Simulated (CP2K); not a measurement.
# C 1s spectrum of methyl acetate

Methyl acetate (C₃H₆O₂) as a free molecule: its C 1s excitations, computed by linear-response time-dependent DFT in CP2K (PBE with 45 % exact exchange, aug-cc-pVDZ basis) at a relaxed geometry; the core level is corrected by the GW2X method. Each line is drawn as a Gaussian of 0.6 eV full width. Dashed lines mark the ionisation thresholds.

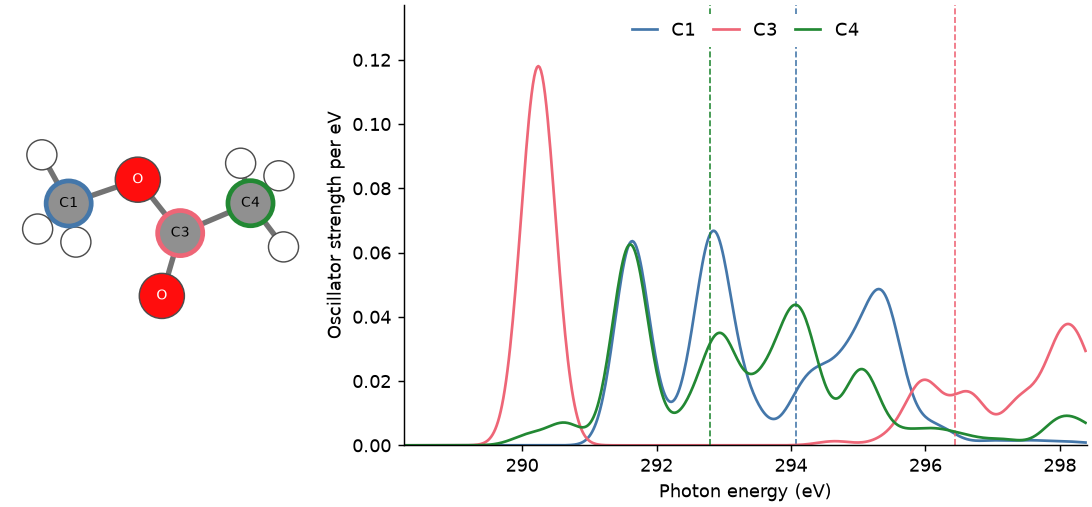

**Which C atom has its first maximum at the lowest photon energy?** C3 (bonded to C and two O), at 290.2 eV.

**How far apart are the first maxima of C3 and C1?** 1.4 eV.

The level of C3 is the deepest: its ionisation energy, 296.4 eV, exceeds that of C4 by 3.6 eV. C 1s lines computed in this way lie anywhere from about right to 2.5 eV too high, depending on the molecule; vibrations are left out. Above the threshold the continuum is cut into single lines by the finite basis, so their positions mean little.

Cost of the run (CP2K, core-level spectrum, PBEh(45%), all-electron, C3H6O2, 11 atoms, basis aug-cc-pVDZ): 18 s of wall time on 4 threads of Arm Neoverse V1, shared host.
